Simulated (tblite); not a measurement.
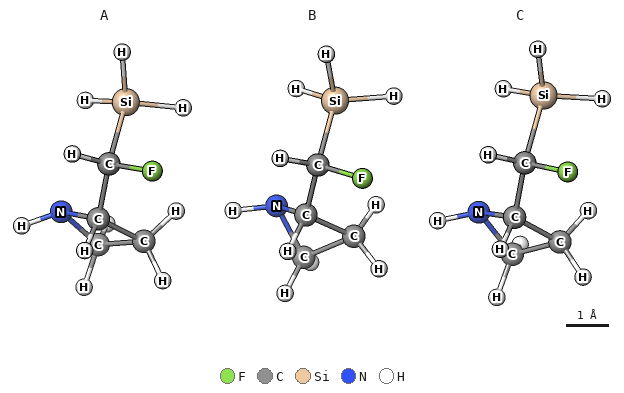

3 geometries from one relaxation of C4H10FNSi, in shuffled order. Style: ball-and-stick. Shown from a free direction.

All numbers below come from tblite 0.8.0, GFN2-xTB geometry optimisation, gas phase. 

### Order the frames from highest to lowest energy.

B, C, A. They are steps 0, 20, 83, at +18.5 kcal/mol, +1.64 kcal/mol relative to the last. The largest move after the best rigid fit is that of an H atom, 0.93 Å. By element the largest moves are H 0.93 Å, N 0.36 Å, C 0.35 Å, F 0.23 Å, Si 0.19 Å. Among the contacts that change: C–Si 1.838 → 1.923 Å, H–Si 1.504 → 1.465 Å, C–C 1.484 → 1.520 Å, H–N 1.046 → 1.013 Å. Among the angles between lasting bonds that change: C–C–H 117.5° → 109.8°, H–C–H 116.5° → 109.1°, H–C–H 116.8° → 109.6°. Among other motions, torsion angles change about C–C by about 30°, C–C by about 25°, C–N by about 25°. After 83 geometry steps the energy has fallen by 18.5 kcal/mol.

Cost: the GFN2-xTB geometry optimisation behind this (17 atoms in its input) needed 1.6 s of wall time on one thread of Intel Xeon at 2.5 GHz, with a peak memory of 0.18 GiB. The host was shared with other jobs, which can slow a run.
